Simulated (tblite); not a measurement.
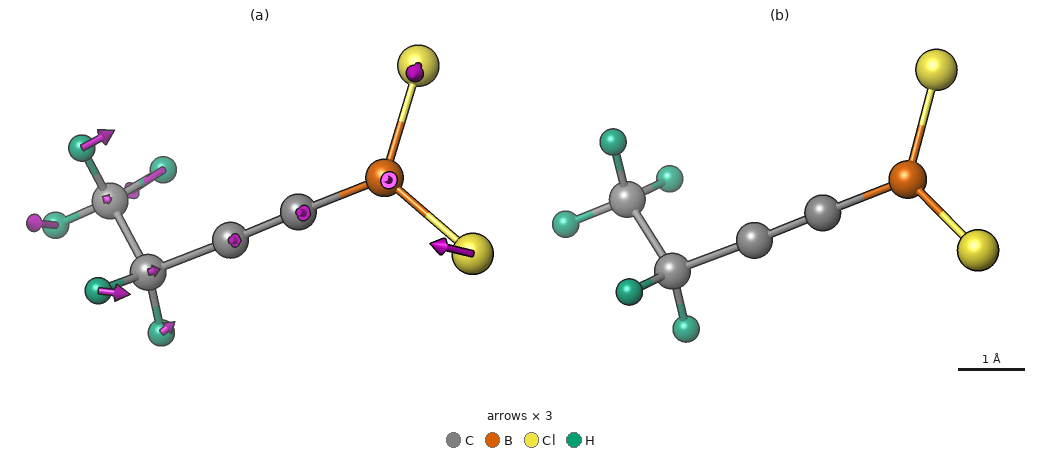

The structure of C4H5BCl2 before (left) and after (right) a relaxation, at one scale. The purple arrows give the displacements, 3 times their true length.

The picture is a ball-and-stick view, seen at a tilt.

Method: GFN2-xTB geometry optimisation, gas phase in tblite 0.8.0. 

Q: Describe what moved and what it gained.

A: The energy falls by 0.569 eV in 51 geometry steps. The atom that moves furthest after the best rigid fit is an H atom (0.35 Å). Largest moves by element: H 0.35 Å, Cl 0.26 Å, B 0.15 Å, C 0.11 Å. Some distances before and after: B–Cl 1.850 → 1.726 Å, C–H 1.137 → 1.087 Å, B–C 1.540 → 1.500 Å, C–C 1.495 → 1.530 Å. Bond angles that change, for instance: C–B–Cl 115.7° → 120.4°, H–C–H 113.2° → 108.7°, C–C–H 111.5° → 108.3°. The run took 0.3 s on 1 thread of Arm Neoverse V1, with other jobs on the host.
